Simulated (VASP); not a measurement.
# ZnSe in VASP: how settings move the PBEsol single point

Aim: see what changed inputs do to the PBEsol single point of zincblende ZnSe.

Code: VASP 6.6.1. PAW datasets, plane waves. No spin polarisation and no zero-point or thermal motion.

### Step 1. The structure to begin with

The cell comes from an earlier relaxation with r2SCAN in another program.

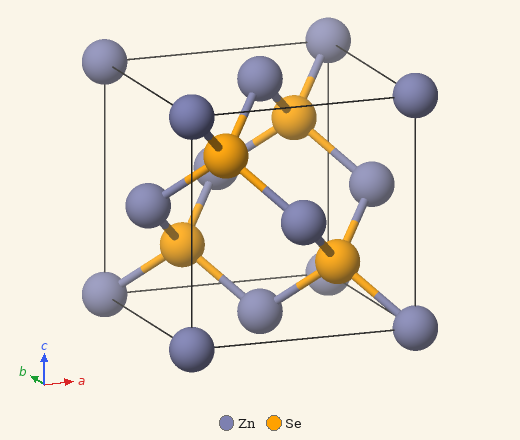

The cell seen slightly off an axis (zinc blue, selenium orange). The conventional cell is drawn.

Structure file:

```xyz
2
Lattice="0.0000 2.8324 2.8324 2.8324 0.0000 2.8324 2.8324 2.8324 0.0000" Properties=species:S:1:pos:R:3 pbc="T T T"
Zn    0.0000    0.0000    0.0000
Se    1.4162    1.4162    1.4162
```

### Step 2. The reference run

Contents of INCAR:

```
ENCUT = 520.000000
SIGMA = 0.010000
EDIFF = 1.00e-07
GGA = PS
PREC = Accurate
IBRION = -1
ISIF = 2
ISMEAR = 0
NBANDS = 16
NELM = 120
NSW = 0
LASPH = .TRUE.
LCHARG = .TRUE.
LELF = .TRUE.
LWAVE = .FALSE.
LREAL = .FALSE.
```

Contents of KPOINTS:

```
KPOINTS created by Atomic Simulation Environment
0
Gamma
8 8 8
0 0 0
```

Contents of POSCAR:

```
Zn Se
 1.0000000000000000
     0.0000000000000000    2.8324206797113822    2.8324206797113822
     2.8324206797113822    0.0000000000000000    2.8324206797113822
     2.8324206797113822    2.8324206797113822    0.0000000000000000
 Zn  Se
   1   1
Cartesian
  0.0000000000000000 -0.0000000000000000  0.0000000000000000
  1.4162103398556911  1.4162103398556911  1.4162103398556911
```

A file KPOINTS_OPT adds named points for the levels; it doesn't enter the self-consistent loop.

Potentials: the recommended PBE PAW datasets, 18 valence electrons.

The run is started by

```bash
$ mpirun -np 1 vasp_std
```

The closing lines of the self-consistent loop in OSZICAR:

```text
DAV:  12    -0.677192094936E+01   -0.35423E-06   -0.56792E-06  1160   0.159E-02    0.229E-03
DAV:  13    -0.677192105451E+01   -0.10515E-06   -0.18184E-07  1152   0.302E-03    0.785E-04
DAV:  14    -0.677192104982E+01    0.46866E-08   -0.18287E-08   872   0.904E-04
   1 F= -.67719210E+01 E0= -.67719210E+01  d E =-.435969E-64
```

Wall time 31 s (1 MPI rank of Intel Xeon Platinum 8488C, shared host); peak memory 0.19 GiB.

Values of the reference: energy (σ→0) -6.7719 eV, pressure -0.78 GPa, gap on the mesh 1.18 eV.

### Step 3. Variant 1

Edit INCAR of step 2 so:

```diff
@@ -12,5 +12,5 @@
 LASPH = .TRUE.
-LCHARG = .TRUE.
-LELF = .TRUE.
+LCHARG = .FALSE.
 LWAVE = .FALSE.
 LREAL = .FALSE.
+NELECT = 17
```

Contents of KPOINTS:

```
KPOINTS created by Atomic Simulation Environment
0
Monkhorst-Pack
8 8 8
0 0 0
```

POSCAR is that of step 2.

The run is started by

```bash
$ mpirun -np 1 vasp_std
```

Standard output, without the iteration lines:

```text
POSCAR found type information on POSCAR ZnSe
 POSCAR found :  2 types and       2 ions
 -----------------------------------------------------------------------------
|                                                                             |
|                                                                             |
|     You enforced a specific xc type in the INCAR file but a different       |
|     I HOPE YOU KNOW WHAT YOU ARE DOING!                                     |
|                                                                             |
 -----------------------------------------------------------------------------

 LDA part: xc-table for (Slater+PW92), standard interpolation
 POSCAR, INCAR and KPOINTS ok, starting setup
 FFT: planning ... GRIDC
 FFT: planning ... GRID_SOFT
 FFT: planning ... GRID
 WAVECAR not read
 entering main loop
 the old and the new charge density differ
    0.439E+00
```

OSZICAR:

```text
N       E                     dE             d eps       ncg     rms          rms(c)
DAV:   1     0.769684177782E+02    0.76968E+02   -0.78087E+03  1920   0.116E+03
DAV:   2    -0.252903146945E+01   -0.79497E+02   -0.73774E+02  2152   0.234E+02
DAV:   3    -0.750065536850E+01   -0.49716E+01   -0.49320E+01  2344   0.572E+01
DAV:   4    -0.754172717565E+01   -0.41072E-01   -0.41066E-01  2320   0.551E+00
DAV:   5    -0.754192341176E+01   -0.19624E-03   -0.19623E-03  2456   0.349E-01    0.439E+00
DAV:   6    -0.739302519022E+01    0.14890E+00   -0.24253E+00  2392   0.420E+01    0.395E+00
DAV:   7    -0.735225836721E+01    0.40767E-01   -0.25427E-01  2256   0.963E+00    0.179E+00
DAV:   8    -0.735984836556E+01   -0.75900E-02   -0.36064E-02  2120   0.295E+00    0.243E-01
DAV:   9    -0.736005921340E+01   -0.21085E-03   -0.81234E-03  2512   0.162E+00    0.722E-02
DAV:  10    -0.736040094822E+01   -0.34173E-03   -0.68416E-04  2192   0.226E-01    0.291E-02
DAV:  11    -0.736046435717E+01   -0.63409E-04   -0.17884E-04  2456   0.212E-01    0.992E-03
DAV:  12    -0.736046867608E+01   -0.43189E-05   -0.23073E-05  2416   0.468E-02    0.466E-03
DAV:  13    -0.736046886567E+01   -0.18959E-06   -0.10279E-06  2360   0.133E-02    0.316E-03
DAV:  14    -0.736046892525E+01   -0.59581E-07   -0.21722E-07  2312   0.403E-03
   1 F= -.73604689E+01 E0= -.73603939E+01  d E =-.150034E-03
```

Parts of OUTCAR:

```text
k-points           NKPTS =     60   k-points in BZ     NKDIM =     60   number of bands    NBANDS=     16

   NELECT =      17.0000    total number of electrons

   dimension x,y,z NGX =    30 NGY =   30 NGZ =   30
   dimension x,y,z NGXF=    60 NGYF=   60 NGZF=   60

  energy-cutoff  :      520.00
  volume of cell :       45.45
      direct lattice vectors                 reciprocal lattice vectors
     0.000000000  2.832420680  2.832420680    -0.176527450  0.176527450  0.176527450
     2.832420680  0.000000000  2.832420680     0.176527450 -0.176527450  0.176527450
     2.832420680  2.832420680  0.000000000     0.176527450  0.176527450 -0.176527450

 k-points in reciprocal lattice and weights: KPOINTS created by Atomic Simulation Env
   0.06250000  0.06250000  0.06250000       0.004
   0.18750000  0.06250000  0.06250000       0.012
   0.31250000  0.06250000  0.06250000       0.012
   0.43750000  0.06250000  0.06250000       0.012
  -0.43750000  0.06250000  0.06250000       0.012
  -0.31250000  0.06250000  0.06250000       0.012
  -0.18750000  0.06250000  0.06250000       0.012
  -0.06250000  0.06250000  0.06250000       0.012
[... 52 more k-points ...]

 E-fermi :   0.0614

 k-point     1 :       0.0625    0.0625    0.0625
  band No.  band energies     occupation
      1     -12.2243      2.00000
      2      -5.3916      2.00000
      3      -5.3908      2.00000
      4      -5.3908      2.00000
      5      -5.0094      2.00000
      6      -5.0094      2.00000
      7       0.6449      0.00000
      8       0.9991      0.00000
      9       0.9991      0.00000
     10       3.1401      0.00000
     11       7.3927      0.00000
     12       7.5028      0.00000
     13       7.5028      0.00000
     14      12.1039      0.00000
     15      12.8152      0.00000
     16      12.8152      0.00000

 k-point     2 :       0.1875    0.0625    0.0625
  band No.  band energies     occupation
      1     -12.1080      2.00000
      2      -5.3743      2.00000
      3      -5.3742      2.00000
      4      -5.3642      2.00000
      5      -5.0148      2.00000
      6      -5.0064      2.00000
      7      -0.4796      2.00000
      8       0.6313      0.00000
      9       0.9136      0.00000
     10       4.0251      0.00000
     11       7.2499      0.00000
     12       7.6958      0.00000
     13       8.0317      0.00000
     14      11.8682      0.00000
     15      12.4683      0.00000
     16      13.1379      0.00000

 k-point     3 :       0.3125    0.0625    0.0625
  band No.  band energies     occupation
      1     -11.8668      2.00000
      2      -5.3397      2.00000
      3      -5.3329      2.00000
      4      -5.2790      2.00000
      5      -5.0152      2.00000
      6      -5.0014      2.00000
      7      -2.0239      2.00000
      8       0.2745      0.00000
      9       0.6287      0.00000
     10       4.4636      0.00000
     11       7.9263      0.00000
     12       8.0578      0.00000
     13       8.4861      0.00000
     14      11.7677      0.00000
     15      12.5641      0.00000
     16      13.2520      0.00000

[... the tables of k-points 4 to 60 left out ...]

  Total       -7.7156868     -7.7156868     -7.7156868      0.0000000     -0.0000000      0.0000000
  in kB     -272.0081445   -272.0081445   -272.0081445      0.0000000     -0.0000000      0.0000000
  external PRESSURE =    -272.0081445 kB  Pullay stress =       0.0000000 kB

 POSITION                                       TOTAL-FORCE (eV/Angst)
 -----------------------------------------------------------------------------------
      0.00000      0.00000      0.00000         0.000000     -0.000000     -0.000000
      1.41621      1.41621      1.41621        -0.000000      0.000000      0.000000
 -----------------------------------------------------------------------------------
    total drift:                               -0.000000     -0.000000     -0.000000

  FREE ENERGIE OF THE ION-ELECTRON SYSTEM (eV)
  ---------------------------------------------------
  free  energy   TOTEN  =        -7.3604689253 eV

  energy  without entropy=       -7.3603188911  energy(sigma->0) =       -7.36039391
```

Wall time 49 s (1 MPI rank of Intel Xeon Platinum 8488C, shared host); peak memory 0.19 GiB.

Changed: NELECT = 17, shifted mesh. VASP runs to the end. Its total energy is on another scale than the reference's; the pressure goes from -0.8 to -27.2 GPa. The pressure of a charged cell depends on the background and is no physical response. The cell is charged, with a uniform background to balance it.

### Step 4. Variant 2

Edit INCAR of step 2 so:

```diff
@@ -12,5 +12,10 @@
 LASPH = .TRUE.
-LCHARG = .TRUE.
-LELF = .TRUE.
+LCHARG = .FALSE.
 LWAVE = .FALSE.
 LREAL = .FALSE.
+LDAU = .TRUE.
+LDAUTYPE = 2
+LDAUL = 2 -1
+LDAUU = 6.0 0
+LDAUJ = 0 0
+LMAXMIX = 4
```

KPOINTS is that of step 2.

POSCAR is that of step 2.

The run is started by

```bash
$ mpirun -np 1 vasp_std
```

Printed to the terminal (iteration lines stand in OSZICAR):

```text
POSCAR found type information on POSCAR ZnSe
 POSCAR found :  2 types and       2 ions
 -----------------------------------------------------------------------------
|                                                                             |
|                                                                             |
|     You enforced a specific xc type in the INCAR file but a different       |
|     I HOPE YOU KNOW WHAT YOU ARE DOING!                                     |
|                                                                             |
 -----------------------------------------------------------------------------

 LDA part: xc-table for (Slater+PW92), standard interpolation
 POSCAR, INCAR and KPOINTS ok, starting setup
 FFT: planning ... GRIDC
 FFT: planning ... GRID_SOFT
 FFT: planning ... GRID
 WAVECAR not read
 entering main loop
```

OSZICAR:

```text
N       E                     dE             d eps       ncg     rms          rms(c)
DAV:   1     0.868857895749E+02    0.86886E+02   -0.89606E+03   928   0.129E+03
DAV:   2    -0.491938807951E+00   -0.87378E+02   -0.82843E+02  1048   0.259E+02
DAV:   3    -0.651474536308E+01   -0.60228E+01   -0.60053E+01  1152   0.675E+01
DAV:   4    -0.656140025569E+01   -0.46655E-01   -0.46651E-01  1104   0.630E+00
DAV:   5    -0.656156444713E+01   -0.16419E-03   -0.16419E-03  1168   0.320E-01    0.565E+00
DAV:   6    -0.635934318404E+01    0.20222E+00   -0.37627E-01  1368   0.138E+01    0.402E+00
DAV:   7    -0.634269909577E+01    0.16644E-01   -0.10606E-01  1088   0.258E+00    0.149E+00
DAV:   8    -0.634297824506E+01   -0.27915E-03   -0.46365E-03  1064   0.563E-01    0.363E-01
DAV:   9    -0.634298803303E+01   -0.97880E-05   -0.78429E-04  1088   0.196E-01    0.596E-02
DAV:  10    -0.634302475985E+01   -0.36727E-04   -0.62581E-05  1152   0.698E-02    0.162E-02
DAV:  11    -0.634303682658E+01   -0.12067E-04   -0.12048E-05  1080   0.358E-02    0.730E-03
DAV:  12    -0.634303725636E+01   -0.42979E-06   -0.14898E-06  1208   0.199E-02    0.322E-03
DAV:  13    -0.634303734464E+01   -0.88280E-07   -0.27878E-07  1120   0.601E-03
   1 F= -.63430373E+01 E0= -.63430373E+01  d E =-.356604E-24
```

Parts of OUTCAR:

```text
k-points           NKPTS =     29   k-points in BZ     NKDIM =     29   number of bands    NBANDS=     16

   NELECT =      18.0000    total number of electrons

   dimension x,y,z NGX =    30 NGY =   30 NGZ =   30
   dimension x,y,z NGXF=    60 NGYF=   60 NGZF=   60

  energy-cutoff  :      520.00
  volume of cell :       45.45
      direct lattice vectors                 reciprocal lattice vectors
     0.000000000  2.832420680  2.832420680    -0.176527450  0.176527450  0.176527450
     2.832420680  0.000000000  2.832420680     0.176527450 -0.176527450  0.176527450
     2.832420680  2.832420680  0.000000000     0.176527450  0.176527450 -0.176527450

 k-points in reciprocal lattice and weights: KPOINTS created by Atomic Simulation Env
   0.00000000  0.00000000  0.00000000       0.002
   0.12500000  0.00000000  0.00000000       0.016
   0.25000000  0.00000000  0.00000000       0.016
   0.37500000  0.00000000  0.00000000       0.016
   0.50000000  0.00000000  0.00000000       0.008
   0.12500000  0.12500000  0.00000000       0.012
   0.25000000  0.12500000  0.00000000       0.047
   0.37500000  0.12500000  0.00000000       0.047
[... 21 more k-points ...]

 E-fermi :   1.3053

 k-point     1 :       0.0000    0.0000    0.0000
  band No.  band energies     occupation
      1     -11.7765      2.00000
      2      -7.4675      2.00000
      3      -7.4675      2.00000
      4      -7.4675      2.00000
      5      -7.1554      2.00000
      6      -7.1554      2.00000
      7       1.2375      2.00000
      8       1.2375      2.00000
      9       1.2375      2.00000
     10       2.7353      0.00000
     11       7.2908      0.00000
     12       7.2908      0.00000
     13       7.2908      0.00000
     14      11.2756      0.00000
     15      12.4454      0.00000
     16      12.4454      0.00000

 k-point     2 :       0.1250    0.0000    0.0000
  band No.  band energies     occupation
      1     -11.6846      2.00000
      2      -7.4558      2.00000
      3      -7.4558      2.00000
      4      -7.4373      2.00000
      5      -7.1565      2.00000
      6      -7.1565      2.00000
      7      -0.0499      2.00000
      8       1.1029      2.00000
      9       1.1029      2.00000
     10       3.7172      0.00000
     11       7.1733      0.00000
     12       7.5341      0.00000
     13       7.5341      0.00000
     14      11.7057      0.00000
     15      11.7057      0.00000
     16      12.1521      0.00000

 k-point     3 :       0.2500    0.0000    0.0000
  band No.  band energies     occupation
      1     -11.4516      2.00000
      2      -7.4295      2.00000
      3      -7.4295      2.00000
      4      -7.3254      2.00000
      5      -7.1569      2.00000
      6      -7.1569      2.00000
      7      -1.7812      2.00000
      8       0.8145      2.00000
      9       0.8145      2.00000
     10       4.2095      0.00000
     11       7.8622      0.00000
     12       7.8622      0.00000
     13       7.9306      0.00000
     14      11.5081      0.00000
     15      11.5081      0.00000
     16      11.9500      0.00000

[... the tables of k-points 4 to 29 left out ...]

  Total       -0.6665228     -0.6665228     -0.6665228      0.0000000      0.0000000      0.0000000
  in kB      -23.4975356    -23.4975356    -23.4975356      0.0000000      0.0000000      0.0000000
  external PRESSURE =     -23.4975356 kB  Pullay stress =       0.0000000 kB

 POSITION                                       TOTAL-FORCE (eV/Angst)
 -----------------------------------------------------------------------------------
      0.00000      0.00000      0.00000        -0.000000     -0.000000     -0.000000
      1.41621      1.41621      1.41621         0.000000      0.000000      0.000000
 -----------------------------------------------------------------------------------
    total drift:                               -0.000000     -0.000000     -0.000000

  FREE ENERGIE OF THE ION-ELECTRON SYSTEM (eV)
  ---------------------------------------------------
  free  energy   TOTEN  =        -6.3430373446 eV

  energy  without entropy=       -6.3430373446  energy(sigma->0) =       -6.34303734
```

It took 23 s on 1 MPI rank of Intel Xeon Platinum 8488C, shared host; peak memory 0.18 GiB.

Changed: LDAU = .TRUE., LDAUTYPE = 2, LDAUL = 2 -1, LDAUU = 6.0 0, LDAUJ = 0 0, LMAXMIX = 4. The run ends normally. Its total energy is on another scale than the reference's; the pressure goes from -0.8 to -2.3 GPa, the gap on the mesh goes from 1.18 to 1.50 eV.

### Step 5. All runs together

| run | changed | ending | energy change (meV/atom) | pressure (GPa) | gap on the mesh (eV; negative: overlap) | electronic steps | time | usable |
| --- | --- | --- | --- | --- | --- | --- | --- | --- |
| ref. | – | converged | 0 | -0.8 | 1.18 | 14 | 31 s | yes |
| 1 | NELECT = 17, shifted mesh | converged | – | -27.2 | – | 14 | 49 s | no |
| 2 | LDAU = .TRUE., LDAUTYPE = 2, LDAUL = 2 -1, LDAUU = 6.0 0, LDAUJ = 0 0, LMAXMIX = 4 | converged | – | -2.3 | 1.50 | 13 | 23 s | yes |

**Reading.** Of 2 altered inputs, 1 ended normally on a faulty or unsound input, 1 gave usable results.
